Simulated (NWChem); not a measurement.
## Run report: C$_{2}$H$_{3}$FOSi, single-point calculation

System: C$_{2}$H$_{3}$FOSi.
Method: M06-2X/def2-SVP, RKS, dispersion D3(0) (NWChem 7.3.0).

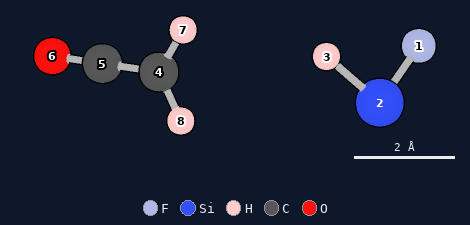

**Figure 1.** The structure as given in the input (ball-and-stick view, seen at a tilt; atoms are numbered from 1 in the order of the input). Bond lengths as drawn: C–C 1.31 Å, C–H 1.08 Å, C–O 1.16 Å, F–Si 1.61 Å and H–Si 1.54 Å.

### Input file
```
start m1
title "C2H3FOSi"
memory stack 880 mb heap 220 mb global 1100 mb

geometry units angstroms noautosym nocenter noautoz
   F       -1.086530       0.046000      -0.597900
   Si       0.190470       0.651000       0.178200
   H        0.896070      -0.697000       0.419700
   C        3.685570      -1.085290      -2.900970
   C        4.566250      -1.527600      -3.759400
   O        5.345400      -1.919010      -4.518920
   H        2.983110      -1.775150      -2.457610
   H        3.672410      -0.035910      -2.646700
end

basis spherical bse
   * library def2-SVP
end

dft
   xc m06-2x
   disp vdw 3
   grid fine
   convergence energy 1e-08
   iterations 100
   mulliken
   print low
end

task dft
```

Machine: 1 thread of Intel Xeon @ 2.90GHz (Ice Lake), 16 GiB of memory available, shared host.

Launched with:
```bash
nwchem m1.nw > m1.out
```

### What the program printed
```
Northwest Computational Chemistry Package (NWChem) 7.3.0
             --------------------------------------------------------

           Job information
           ---------------

    nwchem branch   = 7.3.0
    use scalapack   = T
    input           = m1.nw
    prefix          = m1.
    data base       = ./m1.db
    status          = startup
    nproc           =        1

           Memory information
           ------------------

    heap     =     28835838 doubles =      220.0 Mbytes
    stack    =    115343355 doubles =      880.0 Mbytes
    global   =    144179200 doubles =     1100.0 Mbytes (distinct from heap & stack)
    total    =    288358393 doubles =     2200.0 Mbytes
    verify   = yes
    hardfail = no

           Directory information
           ---------------------

  0 permanent = .
  0 scratch   = .

                                NWChem Input Module
                                -------------------

                                     C2H3FOSi
                                     --------

 Scaling coordinates for geometry "geometry" by  1.889725989
 (inverse scale =  0.529177249)

                             Geometry "geometry" -> ""
                             -------------------------

 Output coordinates in angstroms (scale by  1.889725989 to convert to a.u.)

  No.       Tag          Charge          X              Y              Z
 ---- ---------------- ---------- -------------- -------------- --------------
    1 F                    9.0000    -1.08653000     0.04600000    -0.59790000
    2 Si                  14.0000     0.19047000     0.65100000     0.17820000
    3 H                    1.0000     0.89607000    -0.69700000     0.41970000
    4 C                    6.0000     3.68557000    -1.08529000    -2.90097000
    5 C                    6.0000     4.56625000    -1.52760000    -3.75940000
    6 O                    8.0000     5.34540000    -1.91901000    -4.51892000
    7 H                    1.0000     2.98311000    -1.77515000    -2.45761000
    8 H                    1.0000     3.67241000    -0.03591000    -2.64670000

      Atomic Mass
      -----------

      F                 18.998400
      Si                27.976930
      H                  1.007825
      C                 12.000000
      O                 15.994910

 Effective nuclear repulsion energy (a.u.)     152.7955809617

            Nuclear Dipole moment (a.u.)
            ----------------------------
        X                 Y               Z
 ---------------- ---------------- ----------------
   175.2031482367   -45.3713383283  -158.1407555941

            XYZ format geometry
            -------------------
     8
 geometry
 F                    -1.08653000     0.04600000    -0.59790000
 Si                    0.19047000     0.65100000     0.17820000
 H                     0.89607000    -0.69700000     0.41970000
 C                     3.68557000    -1.08529000    -2.90097000
 C                     4.56625000    -1.52760000    -3.75940000
 O                     5.34540000    -1.91901000    -4.51892000
 H                     2.98311000    -1.77515000    -2.45761000
 H                     3.67241000    -0.03591000    -2.64670000

 ==============================================================================
                                internuclear distances
 ------------------------------------------------------------------------------
       center one      |      center two      | atomic units |  angstroms
 ------------------------------------------------------------------------------
    2 Si               |   1 F                |     3.04656  |     1.61217
    3 H                |   2 Si               |     2.91122  |     1.54055
    5 C                |   4 C                |     2.46979  |     1.30696
    6 O                |   5 C                |     2.18519  |     1.15635
    7 H                |   4 C                |     2.04049  |     1.07978
    8 H                |   4 C                |     2.04058  |     1.07983
 ------------------------------------------------------------------------------
                         number of included internuclear distances:          6
 ==============================================================================

 ==============================================================================
                                 internuclear angles
 ------------------------------------------------------------------------------
        center 1       |       center 2       |       center 3       |  degrees
 ------------------------------------------------------------------------------
    1 F                |   2 Si               |   3 H                |    96.31
    5 C                |   4 C                |   7 H                |   119.46
    5 C                |   4 C                |   8 H                |   119.46
    7 H                |   4 C                |   8 H                |   121.08
    4 C                |   5 C                |   6 O                |   180.00
 ------------------------------------------------------------------------------
                            number of included internuclear angles:          5
 ==============================================================================

 Summary of "ao basis" -> "" (spherical)
 ------------------------------------------------------------------------------
       Tag                 Description            Shells   Functions and Types
 ---------------- ------------------------------  ------  ---------------------
 *                          def2-SVP                  on all atoms

                                 NWChem DFT Module
                                 -----------------

                                     C2H3FOSi

                      Basis "ao basis" -> "ao basis" (spherical)
                      -----
  [basis functions not shown]

 Summary of "ao basis" -> "ao basis" (spherical)
 ------------------------------------------------------------------------------
       Tag                 Description            Shells   Functions and Types
 ---------------- ------------------------------  ------  ---------------------
 F                          def2-SVP                 6       14   3s2p1d
 Si                         def2-SVP                 8       18   4s3p1d
 H                          def2-SVP                 3        5   2s1p
 C                          def2-SVP                 6       14   3s2p1d
 O                          def2-SVP                 6       14   3s2p1d

  Caching 1-el integrals
   Time after variat. SCF:      0.4

     ---------------------------------------------
      Total Density - Mulliken Population Analysis
     ---------------------------------------------

    Atom       Charge   Shell Charges
 -----------   ------   -------------------------------------------------------
    1 F    9     9.59   1.99  1.15  0.78  3.53  2.14  0.00
    2 Si  14    13.18   2.00  1.99  1.20  0.65  5.93  0.65  0.63  0.12
    3 H    1     1.23   0.74  0.48  0.01
    4 C    6     6.60   1.99  0.94  0.28  2.16  1.22  0.02
    5 C    6     5.26   1.99  0.94  0.16  1.50  0.58  0.09
    6 O    8     8.48   1.99  1.13  0.62  2.97  1.75  0.02
    7 H    1     0.83   0.63  0.17  0.03
    8 H    1     0.83   0.63  0.17  0.03
   Time prior to 1st pass:      0.4

           Memory utilization after 1st SCF pass:
           Heap Space remaining (MW):        0.00                1675
          Stack Space remaining (MW):      115.34           115342676

   convergence    iter        energy       DeltaE   RMS-Dens  Diis-err    time
 ---------------- ----- ----------------- --------- --------- ---------  ------
 d= 0,ls=0.0,diis     1   -542.0054962186 -6.95D+02  1.32D-02  8.84D-01     2.4
 d= 0,ls=0.0,diis     2   -541.9742313445  3.13D-02  6.76D-03  1.62D+00     4.0
 d= 0,ls=0.0,diis     3   -542.1150980330 -1.41D-01  1.67D-03  2.83D-02     5.9
 d= 0,ls=0.0,diis     4   -542.1169940696 -1.90D-03  7.89D-04  1.10D-02     8.6
 d= 0,ls=0.0,diis     5   -542.1181790295 -1.18D-03  1.34D-04  2.60D-04    11.2
  Resetting Diis
 d= 0,ls=0.0,diis     6   -542.1182108558 -3.18D-05  5.08D-05  3.25D-05    13.9
 d= 0,ls=0.0,diis     7   -542.1182150382 -4.18D-06  3.50D-05  4.58D-06    15.9
 d= 0,ls=0.0,diis     8   -542.1182152619 -2.24D-07  1.50D-05  6.45D-06    17.3
 d= 0,ls=0.0,diis     9   -542.1182159443 -6.82D-07  5.22D-06  1.35D-07    18.6
 d= 0,ls=0.0,diis    10   -542.1182159688 -2.45D-08  2.81D-06  1.24D-07    20.0
 d= 0,ls=0.0,diis    11   -542.1182159855 -1.67D-08  6.82D-07  3.97D-09    21.3
 d= 0,ls=0.0,diis    12   -542.1182159861 -5.45D-10  1.07D-07  1.96D-10    22.8

         Total DFT energy =     -542.118215986052
      One electron energy =    -1050.444012943745
           Coulomb energy =      407.241991130394
    Exchange-Corr. energy =      -51.711663867676
 Nuclear repulsion energy =      152.795580961650

    Dispersion correction =       -0.000111266675

 Numeric. integr. density =       46.000006642390

     Total iterative time =     22.4s

     ---------------------------------------------
      Total Density - Mulliken Population Analysis
     ---------------------------------------------

    Atom       Charge   Shell Charges
 -----------   ------   -------------------------------------------------------
    1 F    9     9.36   1.99  1.12  0.81  3.34  2.10  0.00
    2 Si  14    13.47   2.00  1.99  1.27  0.54  5.93  0.91  0.64  0.20
    3 H    1     1.17   0.74  0.42  0.01
    4 C    6     6.31   1.99  0.83  0.22  2.16  1.09  0.02
    5 C    6     5.80   1.99  0.96  0.12  1.92  0.72  0.09
    6 O    8     8.10   1.99  1.11  0.60  2.82  1.56  0.02
    7 H    1     0.89   0.71  0.15  0.03
    8 H    1     0.90   0.72  0.15  0.03

     -------------------------------------------
      Total Density - Lowdin Population Analysis
     -------------------------------------------

    Atom       Charge   Shell Charges
 -----------   ------   -------------------------------------------------------
    1 F    9     9.21   1.98  1.01  0.77  3.22  2.23  0.01
    2 Si  14    13.63   2.00  1.96  0.97  0.69  5.80  1.01  0.89  0.31
    3 H    1     1.16   0.67  0.46  0.02
    4 C    6     6.27   1.97  0.56  0.32  1.97  1.38  0.06
    5 C    6     5.83   1.97  0.64  0.29  1.73  1.00  0.21
    6 O    8     8.04   1.98  0.92  0.63  2.67  1.81  0.04
    7 H    1     0.93   0.61  0.25  0.08
    8 H    1     0.94   0.61  0.25  0.08

 Task  times  cpu:       22.8s     wall:       22.8s
 Total times  cpu:       22.8s     wall:       22.8s
```

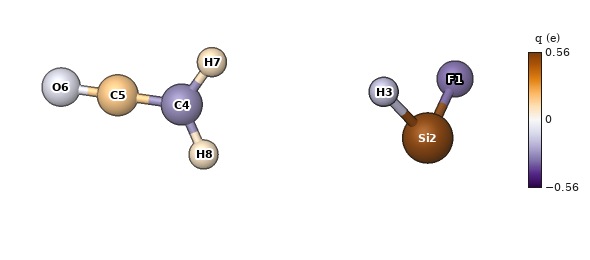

**Figure 2.** Mulliken charges, as the colour of each atom (ball-and-stick view, seen at a tilt; atoms are numbered from 1 in the order of the input). By element: F −0.36, Si +0.53, H −0.17 to +0.11, C −0.31 to +0.20 and O −0.10 e.

### Key numbers

- outcome: converged
- total energy: −542.118216 hartree
- dispersion energy: −0.000111 hartree
- wall time: 23 s
- peak memory: 0.12 GiB
